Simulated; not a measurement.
# 4-layer Ga2S2 (AB) in a perpendicular field, part 3 of 3

Aim: how the 4-layer Ga2S2 (AB) screens a field along its normal, and what the field does to its bands. A positive field points along +c.

Plane-wave DFT, PBE-D3(BJ), built-in PAW (set soft_1); PAW set soft_1.

So far, gap, the smaller of path and mesh (eV): step 3 (atoms held, field 0) 1.76; step 4 (field 0.1 V/Å) 1.63; step 5 (field -0.1 V/Å) 1.62; step 6 (field 0.2 V/Å) 1.36.

**7. Single point, field 0.3 V/Å**

The input, input.yaml:

```yaml
crystal:
  lattice:
    - [3.5921574336, 0.0, 0.0]
    - [-1.7960787168, 3.1108995919, 0.0]
    - [0.0, 0.0, 45.7092115917]
  atoms:
    - { symbol: S, position: [0.3333333333, 0.6666666667, 0.1968968548] }
    - { symbol: Ga, position: [0.0, 0.0, 0.2207928343] }
    - { symbol: Ga, position: [0.0, 0.0, 0.2743780253] }
    - { symbol: S, position: [0.3333333333, 0.6666666667, 0.2981698166] }
    - { symbol: S, position: [0.6666666667, 0.3333333333, 0.3653808469] }
    - { symbol: Ga, position: [0.3333333333, 0.6666666667, 0.3891722357] }
    - { symbol: Ga, position: [0.3333333333, 0.6666666667, 0.4427186384] }
    - { symbol: S, position: [0.6666666667, 0.3333333333, 0.4665078203] }
    - { symbol: S, position: [0.3333333333, 0.6666666667, 0.5335123812] }
    - { symbol: Ga, position: [0.0, 0.0, 0.5572890499] }
    - { symbol: Ga, position: [0.0, 0.0, 0.6108410536] }
    - { symbol: S, position: [0.3333333333, 0.6666666667, 0.6346202625] }
    - { symbol: S, position: [0.6666666667, 0.3333333333, 0.7018207301] }
    - { symbol: Ga, position: [0.3333333333, 0.6666666667, 0.7256249061] }
    - { symbol: Ga, position: [0.3333333333, 0.6666666667, 0.7792075543] }
    - { symbol: S, position: [0.6666666667, 0.3333333333, 0.8031031452] }
kpoints:
  mp_grid: { grid: [18, 18, 1] }
  band_path:
    path: [[0, 0, 0], [0.5, 0, 0], [0.33333333, 0.33333333, 0], [0, 0, 0]]
    npoints: 16
hamiltonian:
  xc: pbe
  dispersion: d3bj
  pseudopotentials: { kind: paw, paw: { folder: soft_1 } }
scf:
  occupations: { method: fermi_dirac, width: 0.02585 }
  convergence: { dr2_threshold: 1.0e-10 }
efield:
  axis: 3
  dipole_correction: true
  ramp_position: 0.97
  ramp_width: 0.06
  amplitude: 0.3
output:
  write_potential: true
  write_density: true
  volumetric_format: npy
```

Command:

```
dft run input.yaml --threads 4 --pin off --max-ram 12288MiB --backend cpu --events-out ev --progress --plain --runs-dir out
```

Numbers of over 12 decimals in the logs are rounded to 6 here.

The log of the run:

```text
[...]
Crystal: 16 atoms, lattice volume = 510.793 Å³
Basis set: ecut = 420 eV, 9825 PW (Γ)
Bands: 92, of which v1, the nominal top of the filled ones, is band 76 counted from 1 (75 counted from 0)
Symmetry: 6 space group operations
[...]
k-points: 37 of 324 (time reversal used)
[...]
k-point 0: bands = [... 72 lower, 1.6822, 1.6822, 2.0025, 2.5917, 3.7613, 4.2949, 4.7036, 4.8069, ... 12 higher]
  k-point 1: bands = [... 72 lower, 1.5851, 1.6355, 2.0542, 2.6064, 3.9600, 4.4772, 4.8857, 5.0000, ... 12 higher]
  k-point 2: bands = [... 72 lower, 1.5067, 1.6445, 2.0941, 2.6014, 4.3728, 4.8500, 5.2605, 5.3160, ... 12 higher]
  k-point 36: bands = [... 72 lower, 0.4431, 0.5966, 0.8126, 1.0758, 3.9081, 4.2174, 4.7283, 5.0423, ... 12 higher]
[key lines of the parts left out:]
SCF converged after 15 iterations
Free energy (F): -37495.225084 eV
Fermi energy:    3.138916 eV
Dipole field:    D = 0.166342 V/Å  (p = 0.469555 e·Å, saw-weighted, corrected)
```

Elapsed: 2.3 min, on 4 threads of Intel Xeon Platinum 8488C (Sapphire Rapids), shared host; peak memory 2.5 GiB; 8.8 min of CPU time.

The dipole is 0.470 e·Å, and the gap 1.028 eV.

**8. Response, atoms held**

This step: plane-wave DFT, PBE-D3(BJ), built-in PAW (set soft_1); response to a field along the normal, atoms held; PAW set soft_1.

The dipoles give the slope, and the difference of two potentials shows where the field is screened.

This step gave:

* equivalent conductor thickness p/(ε₀AE): 25.28 Å
* distance between the outer atoms: 27.71 Å

The dipole of the cell by applied field:

| applied field (V/Å) | dipole of the cell (e·Å) |
| --- | --- |
| -0.100 | -0.155 |
| 0.000 | 8.6e-4 |
| 0.100 | 0.157 |
| 0.200 | 0.313 |
| 0.300 | 0.470 |

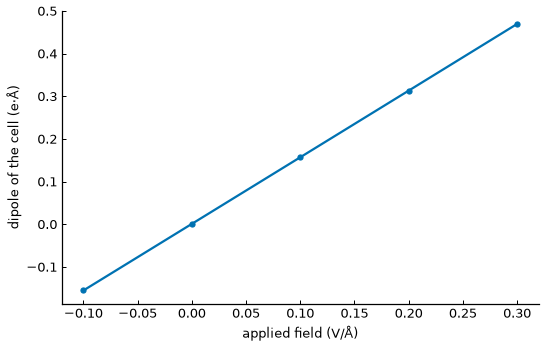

Dipole of the cell, plotted against applied field.

The local field over applied field oscillates, so the rows of the table below give means over windows of 5 Å about each position, cut where the curve ends. Its maxima inside the range that stand out by 2 % of the span (Å: value): 11.3: 0.116, 15.1: 0.347, 19.0: 0.112, 22.9: 0.343, 26.7: 0.113, 30.6: 0.346, 34.4: 0.116. Its minima: 10.1: 0.0880, 12.4: 0.0856, 18.0: 0.0836, 20.1: 0.0836, 25.6: 0.0846, 27.7: 0.0846, 33.3: 0.0845, 35.4: 0.0872.

Local field over the applied field, running mean. From the potentials at -0.1 and 0.1 V/Å; running mean over 2.8 Å. Local field over applied field against z; means over each step:

```
z (Å)  local field over applied field
    5                           0.927
   10                           0.203
   15                           0.224
   20                           0.141
   25                           0.178
   30                           0.222
   35                           0.140
   40                           0.837
```

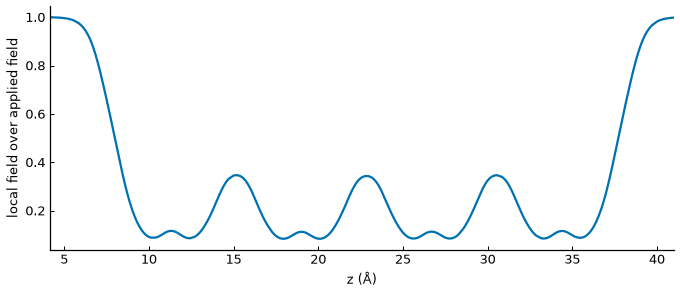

Local field over applied field, plotted against z.

The induced electron density oscillates, so the rows of the table below give means over windows of 2 Å about each position, cut where the curve ends. Its maxima inside the range that stand out by 2 % of the span (Å: e/Å³ per V/Å): 8.1: 0.00359, 10.9: 8.8e-4, 12.4: 0.00139, 15.9: 0.00276, 18.6: 8.3e-4, 20.1: 0.00140, 23.6: 0.00274, 26.3: 8.3e-4, 27.9: 0.00143, 31.3: 0.00277, 34.0: 8.2e-4, 35.6: 0.00152. Its minima: 10.1: -0.00151, 11.7: -8.3e-4, 14.4: -0.00277, 17.9: -0.00143, 19.6: -7.4e-4, 22.1: -0.00275, 25.6: -0.00140, 27.1: -8.3e-4, 29.9: -0.00275, 33.3: -0.00139, 34.9: -8.8e-4, 37.7: -0.00359.

Electrons, planar mean, per unit field. The induced electron density by z; means over each step:

```
z (Å)  induced electron density (e/Å³ per V/Å)
    6                                   2.4e-4
    8                                  0.00228
   10                                  -4.8e-5
   12                                   2.2e-4
   14                                 -0.00146
   16                                  0.00142
   18                                  -1.3e-4
   20                                   1.4e-4
   22                                 -0.00143
   24                                  0.00145
   26                                  -2.3e-4
   28                                   6.8e-5
   30                                 -0.00107
   32                                  0.00114
   34                                  -2.6e-4
   36                                   1.7e-5
   38                                 -0.00222
   40                                  -1.3e-4
```

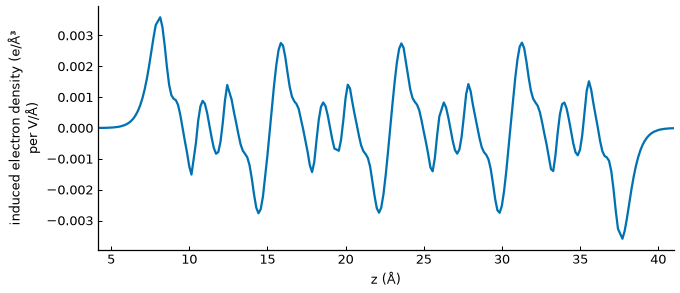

Induced electron density against z.

The smaller of the gaps on the path and on the k-mesh, counted as 0 under 0.03 eV. Gap against applied field:

```csv
applied field (V/Å),gap (eV)
-0.100,1.62
0.000,1.76
0.100,1.63
0.200,1.36
0.300,1.03
```

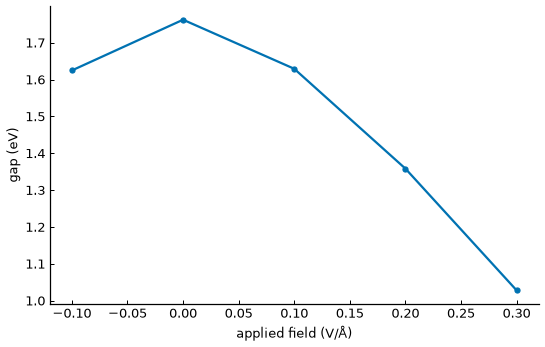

Gap against applied field.

By hand: between -0.1 and 0.1 V/Å the dipole changes by 0.3122 e·Å, a slope of 1.561 e·Å²/V. A perfect conductor of thickness t has p = ε₀AEt, so t = 180.95 × 1.561 / 11.175 = 25.28 Å (e/ε₀ = 180.95 V·Å, A in Å²).

The induced dipole is that of a conductor 25.28 Å thick.

**9. Summary of results**

| Item | Value |
| --- | --- |
| gap without field | 1.76 eV |
| ionisation energy, upper face | 5.69 eV |
| electron affinity, upper face | 3.93 eV |
| equivalent conductor thickness, atoms held | 25.3 Å |

What this shows: The induced dipole equals that of a perfect conductor 25.28 Å thick, while the outer atoms lie 27.71 Å apart; an out-of-plane ε follows only once a thickness t is chosen, by 1 − 1/ε = 25.28 Å / t. The gap goes from 1.76 eV to 1.03 eV at 0.3 V/Å. With the field reversed the gap is 1.62 eV at -0.1 V/Å. Semilocal functionals give gaps that are too small, and excitons are not included. Spin-orbit coupling is left out.

[Logs are printed without paths, hosts, clocks, repeated set-up lines and the standing remarks that a program may print on its own settings, such as how far it seeks lower states.]

[Hosts, paths, dates, database ids (printed as entryN), source tags and the programs' standing remarks are cut or masked in the printed files.]

[Maps of the electrostatic potential energy from the program leave out the sawtooth potential of an applied field or a dipole correction, so their vacuum need not be flat; planar profiles and work functions include it.]
